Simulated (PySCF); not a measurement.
Run report: PH3O4, X-ray absorption calculation

- system: PH3O4, SMILES O=P(O)(O)O
- method: core-valence-separated TDA BHandHLYP/aug-pcX-1 H:pcseg-1 P:def2-SVPD, K edges, non-relativistic, gas phase (PySCF 2.14.0)

The geometry comes from this level: PBE0-D3(BJ)/def2-SVP.

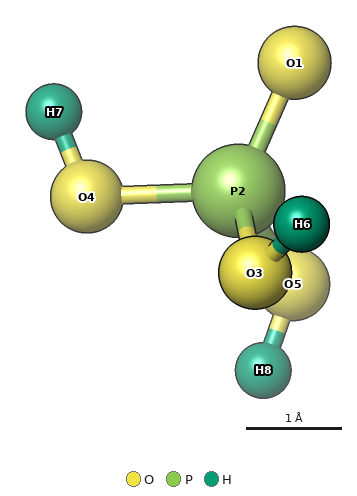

Fig. 1: The structure (ball-and-stick view, seen at a tilt; atoms are numbered from 1 in the order of the input). Bond lengths as drawn: H–O 0.97 Å and O–P 1.47 to 1.61 Å.

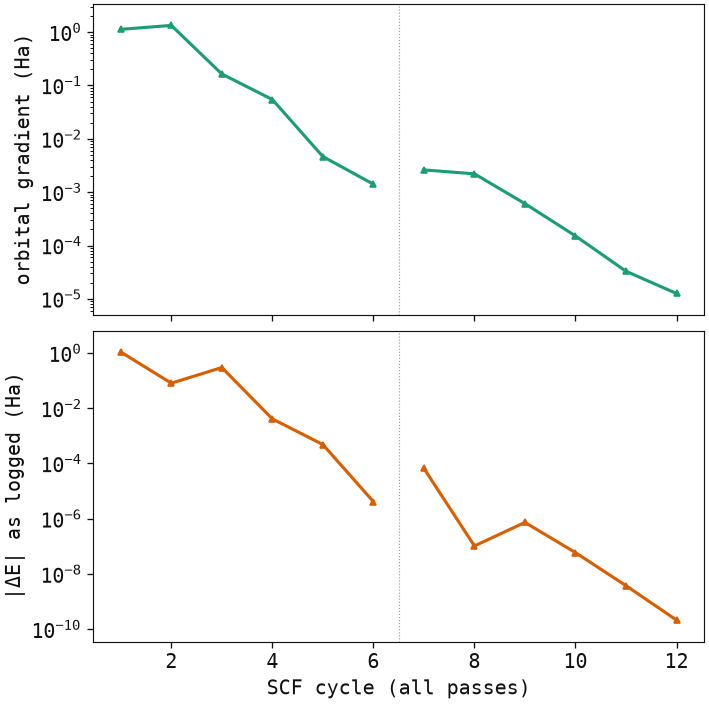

Fig. 2: Convergence of the self-consistent field: orbital gradient and size of the energy change against the SCF cycle. The dotted line marks the change from a coarse to the final integration grid. The first 6 cycles use a coarse grid, the final grid takes over at cycle 7, and the field converges after 12 cycles in all.

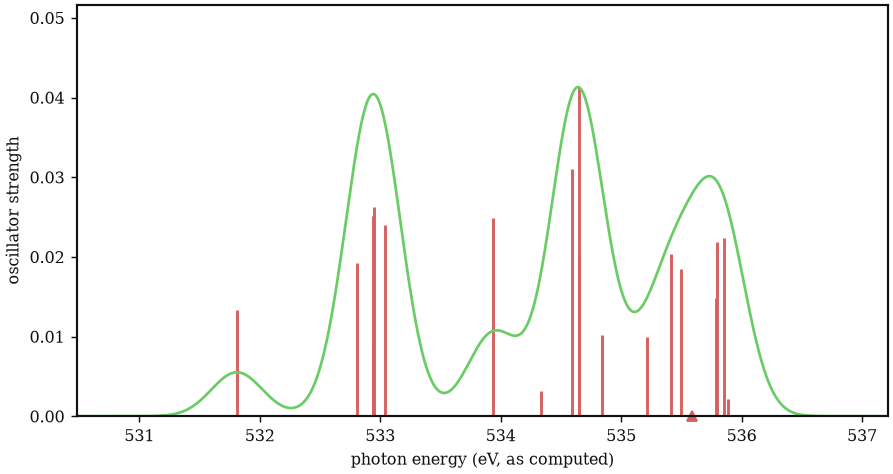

Fig. 3: Core excitations at the O K edge, with a Gaussian envelope of 0.5 eV full width. The first lies at 531.81 eV, the strongest at 534.65 eV (f = 0.041).

The input that produced these results follows, with the program's output.

### Input
```
{"job": {"kind": "xas", "xc": "BHandHLYP", "basis": {"default": "aug-pcX-1", "H": "pcseg-1", "P": "def2-SVPD"}}, "charge": 0, "multiplicity": 1}
O      0.351118    -0.168617     1.712271
P      0.009158    -0.087308     0.283374
O     -0.380383     1.375675    -0.272622
O      1.171345    -0.538193    -0.737589
O     -1.242778    -0.978741    -0.161628
H     -0.331648     2.024983     0.440312
H      1.952625    -0.817602    -0.244500
H     -1.520903    -0.822840    -1.072834
```

The first line tells a small driver script what to run in PySCF; the rest is the geometry in Å.

Command:
```bash
OMP_NUM_THREADS=1 python <driver script> task.json out
```

### The program's output
```
coarse grid: 7832 points
cycle   1  E = -643.5923688348  dE =  1.090e+00  |g| = 1.127e+00  |ddm| = 3.107e+00
cycle   2  E = -643.5115837444  dE =  8.079e-02  |g| = 1.336e+00  |ddm| = 1.726e+00
cycle   3  E = -643.8098301900  dE = -2.982e-01  |g| = 1.640e-01  |ddm| = 9.825e-01
cycle   4  E = -643.8139468684  dE = -4.117e-03  |g| = 5.450e-02  |ddm| = 1.274e-01
cycle   5  E = -643.8144313720  dE = -4.845e-04  |g| = 4.651e-03  |ddm| = 3.631e-02
cycle   6  E = -643.8144355158  dE = -4.144e-06  |g| = 1.411e-03  |ddm| = 4.948e-03
final grid: 72880 points
cycle   7  E = -643.8699072868  dE = -6.620e-05  |g| = 2.615e-03  |ddm| = 1.315e-02
cycle   8  E = -643.8699071839  dE =  1.029e-07  |g| = 2.208e-03  |ddm| = 2.749e-03
cycle   9  E = -643.8699079174  dE = -7.335e-07  |g| = 6.098e-04  |ddm| = 1.698e-03
cycle  10  E = -643.8699079765  dE = -5.906e-08  |g| = 1.513e-04  |ddm| = 4.220e-04
cycle  11  E = -643.8699079802  dE = -3.750e-09  |g| = 3.294e-05  |ddm| = 1.028e-04
cycle  12  E = -643.8699079805  dE = -2.128e-10  |g| = 1.263e-05  |ddm| = 3.686e-05
converged SCF energy = -643.8699079805

O K edge
   eV          f      from atoms
  531.810   0.01335   O0
  532.808   0.01918   O4
  532.936   0.00936   O2 O3
  532.937   0.02514   O3 O2
  532.946   0.02620   O0
  533.042   0.02404   O0
  533.936   0.02489   O0
  534.334   0.00317   O0
  534.593   0.03107   O3
  534.647   0.04130   O4 O2
  534.649   0.02029   O2 O4
  534.837   0.01021   O0
  535.214   0.00997   O0
  535.414   0.02036   O2
  535.499   0.01843   O3
  535.585   0.00017   O0
  535.789   0.01478   O4
  535.795   0.02181   O3
  535.857   0.02240   O2
  535.886   0.00213   O0
```

### Key numbers

```tsv
quantity	value
outcome	converged
total energy	−643.869908 hartree
HOMO	−10.62 eV
LUMO	0.13 eV
dipole moment	2.52 D
hardware	1 CPU thread, shared host
wall time	12 s
peak memory	0.73 GiB
```

Hardware used: one thread of Arm Neoverse N1. The machine was shared with other jobs.
